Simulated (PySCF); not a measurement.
## What a change does: NMR shielding calculation on C4H11AlO

System: C4H11AlO.
Method of run 1: GIAO PBE0/6-31G NMR shielding, non-relativistic, gas phase (PySCF 2.14.0).

The geometry comes from this level: PBE0-D3(BJ)/def2-SVP. Text and figures count atoms from 1; the logs count them from 0 in places.

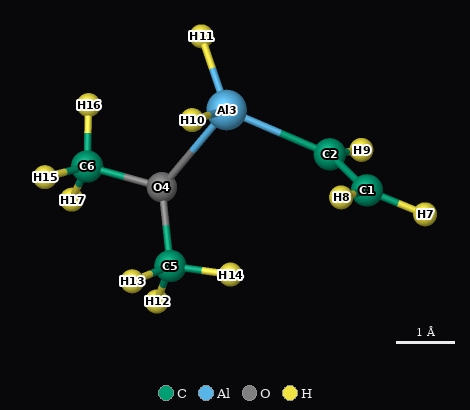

Fig. 1: The input geometry (ball-and-stick view, seen at a tilt; atoms are numbered from 1 in the order of the input). Sticks mark near contacts. Bond lengths as drawn: Al–C 1.97 Å, Al–H 1.60 to 1.61 Å, Al–O 2.01 Å, C–C 1.34 Å, C–H 1.10 Å and C–O 1.42 Å.

**Input, run 1**
```
{"job": {"kind": "nmr", "xc": "PBE0", "basis": "6-31G", "pop": true}, "charge": 0, "multiplicity": 1}
C      2.905114    -0.498741    -0.225314
C      2.001729     0.408202    -0.633389
Al     0.601998     1.108996     0.565136
O     -1.014588     0.136722    -0.127301
C     -0.946813    -1.275515    -0.261440
C     -2.308727     0.633541     0.171602
H      3.707145    -0.883899    -0.870595
H      2.894852    -0.901234     0.796951
H      2.112522     0.753274    -1.673845
H      0.653284     0.513526     2.058748
H      0.041796     2.597315     0.354495
H     -1.616460    -1.600597    -1.072745
H     -1.233218    -1.765050     0.683757
H      0.092480    -1.523613    -0.511179
H     -2.663888     0.232295     1.135251
H     -2.228298     1.725746     0.231135
H     -3.007769     0.351729    -0.631263
```

The first line tells a small driver script what to run in PySCF; the rest is the geometry in Å.

Hardware: 1 CPU thread, shared host.

**Output (run 1)**
```
coarse grid: 13880 points
cycle   1  E = -476.1670461301  dE =  3.074e-01  |g| = 4.515e-01  |ddm| = 3.412e+00
cycle   2  E = -476.1397324641  dE =  2.731e-02  |g| = 5.878e-01  |ddm| = 9.868e-01
cycle   3  E = -476.2173935307  dE = -7.766e-02  |g| = 7.843e-02  |ddm| = 5.759e-01
cycle   4  E = -476.2186490794  dE = -1.256e-03  |g| = 3.051e-02  |ddm| = 9.070e-02
cycle   5  E = -476.2188978282  dE = -2.487e-04  |g| = 8.536e-03  |ddm| = 3.429e-02
cycle   6  E = -476.2189151034  dE = -1.728e-05  |g| = 2.563e-03  |ddm| = 8.788e-03
cycle   7  E = -476.2189168819  dE = -1.778e-06  |g| = 1.972e-04  |ddm| = 2.848e-03
final grid: 127024 points
cycle   8  E = -476.1613884463  dE = -1.044e-05  |g| = 1.028e-02  |ddm| = 2.083e-02
cycle   9  E = -476.1613731301  dE =  1.532e-05  |g| = 1.378e-02  |ddm| = 1.741e-02
cycle  10  E = -476.1614119498  dE = -3.882e-05  |g| = 1.360e-03  |ddm| = 9.838e-03
cycle  11  E = -476.1614123917  dE = -4.419e-07  |g| = 7.973e-05  |ddm| = 1.351e-03
cycle  12  E = -476.1614123924  dE = -7.449e-10  |g| = 6.910e-05  |ddm| = 1.607e-04
cycle  13  E = -476.1614123936  dE = -1.175e-09  |g| = 1.906e-05  |ddm| = 7.220e-05
cycle  14  E = -476.1614123937  dE = -1.195e-10  |g| = 3.154e-06  |ddm| = 2.856e-05
converged SCF energy = -476.1614123937

GIAO shielding tensors (ppm)
atom      isotropic    diamagn.    paramagn.     s11        s22        s33       span
  0 C       61.575     255.949    -194.373    -55.568     69.097    171.197    226.765
  1 C       55.390     256.137    -200.747    -64.438     33.120    197.488    261.926
  2 Al     451.128     797.891    -346.764    433.200    450.859    469.323     36.123
  3 O      338.882     399.789     -60.907    311.692    349.925    355.030     43.338
  4 C      141.786     247.133    -105.347    113.240    115.257    196.861     83.621
  5 C      139.937     244.021    -104.085    108.357    112.669    198.784     90.427
  6 H       25.806      29.006      -3.200     22.856     25.659     28.904      6.048
  7 H       25.903      31.909      -6.006     22.721     25.235     29.754      7.033
  8 H       25.571      30.877      -5.306     22.447     26.415     27.851      5.404
  9 H       27.705      31.518      -3.813     24.577     27.091     31.446      6.870
 10 H       27.565      31.208      -3.643     23.877     27.194     31.625      7.748
 11 H       29.534      30.750      -1.216     25.778     27.112     35.712      9.933
 12 H       29.514      30.531      -1.017     26.344     26.846     35.352      9.008
 13 H       28.159      30.328      -2.169     22.070     29.189     33.219     11.149
 14 H       29.223      28.996       0.227     25.579     26.752     35.336      9.757
 15 H       28.158      29.194      -1.036     23.171     27.144     34.160     10.989
 16 H       29.234      29.338      -0.104     25.302     26.635     35.765     10.464
```

For run 2 the input was changed thus:
```diff
-"basis": "6-31G"
+"basis": "STO-3G"
```

Predict how the results change.

The total energy of run 2 is 3584.7 kcal/mol higher, which measures the change of settings and not a stability. The HOMO goes from −7.10 to −4.55 eV. The LUMO goes from 0.18 to 4.49 eV. Of all shieldings, the largest change is that of O4, by +67.7 ppm. The SCF takes 12 iterations against 14. The basis functions go from 80 to 45.

**Output (run 2)**
```
coarse grid: 13880 points
cycle   1  E = -470.4204612291  dE =  1.872e-01  |g| = 4.471e-01  |ddm| = 4.741e+00
cycle   2  E = -470.4086899382  dE =  1.177e-02  |g| = 5.171e-01  |ddm| = 1.170e+00
cycle   3  E = -470.4829024278  dE = -7.421e-02  |g| = 1.100e-01  |ddm| = 6.677e-01
cycle   4  E = -470.4864222451  dE = -3.520e-03  |g| = 2.907e-02  |ddm| = 1.560e-01
cycle   5  E = -470.4866654086  dE = -2.432e-04  |g| = 5.913e-03  |ddm| = 3.774e-02
cycle   6  E = -470.4866765795  dE = -1.117e-05  |g| = 4.546e-04  |ddm| = 9.027e-03
cycle   7  E = -470.4866766631  dE = -8.359e-08  |g| = 9.251e-05  |ddm| = 9.333e-04
final grid: 127024 points
cycle   8  E = -470.4487730266  dE = -6.176e-06  |g| = 5.625e-03  |ddm| = 1.576e-02
cycle   9  E = -470.4487739697  dE = -9.431e-07  |g| = 5.380e-03  |ddm| = 1.273e-02
cycle  10  E = -470.4487821108  dE = -8.141e-06  |g| = 3.032e-04  |ddm| = 6.285e-03
cycle  11  E = -470.4487821409  dE = -3.010e-08  |g| = 5.029e-05  |ddm| = 4.583e-04
cycle  12  E = -470.4487821414  dE = -5.209e-10  |g| = 2.808e-05  |ddm| = 8.708e-05
converged SCF energy = -470.4487821414

GIAO shielding tensors (ppm)
atom      isotropic    diamagn.    paramagn.     s11        s22        s33       span
  0 C      121.179     253.806    -132.626     17.783    139.078    206.678    188.895
  1 C      101.725     256.173    -154.447    -15.484     85.923    234.737    250.220
  2 Al     419.290     785.246    -365.955    382.770    418.938    456.163     73.393
  3 O      406.602     380.703      25.899    367.666    420.382    431.757     64.090
  4 C      181.206     250.553     -69.347    155.511    158.045    230.062     74.551
  5 C      180.076     246.814     -66.737    153.185    155.971    231.073     77.888
  6 H       27.147      29.728      -2.582     23.717     26.561     31.162      7.445
  7 H       27.239      33.004      -5.765     23.994     26.394     31.328      7.334
  8 H       26.376      32.118      -5.743     22.839     27.313     28.974      6.135
  9 H       31.012      34.991      -3.980     28.405     29.817     34.813      6.407
 10 H       31.137      33.659      -2.521     27.534     30.472     35.406      7.872
 11 H       30.625      31.533      -0.908     26.582     28.017     37.275     10.693
 12 H       30.524      32.367      -1.843     27.353     27.727     36.492      9.138
 13 H       29.979      34.250      -4.271     23.898     30.051     35.986     12.088
 14 H       30.385      30.347       0.038     26.829     27.867     36.460      9.632
 15 H       29.585      30.538      -0.953     24.343     28.197     36.214     11.871
 16 H       30.420      29.849       0.571     26.297     27.750     37.212     10.915
```

**The two runs side by side**

```csv
quantity,run 1,run 2
outcome,converged,converged
total energy (hartree),−476.161412,−470.448782
HOMO (eV),−7.10,−4.55
LUMO (eV),0.18,4.49
dipole moment (D),5.03,5.04
shielding of C1 (ppm),61.6,121.2
shielding of C2 (ppm),55.4,101.7
shielding of Al3 (ppm),451.1,419.3
shielding of O4 (ppm),338.9,406.6
shielding of C5 (ppm),141.8,181.2
shielding of C6 (ppm),139.9,180.1
shielding of H11 (ppm),27.6,31.1
SCF iterations,14,12
basis functions,80,45
wall time (shared host),8.2 s,4.2 s
```
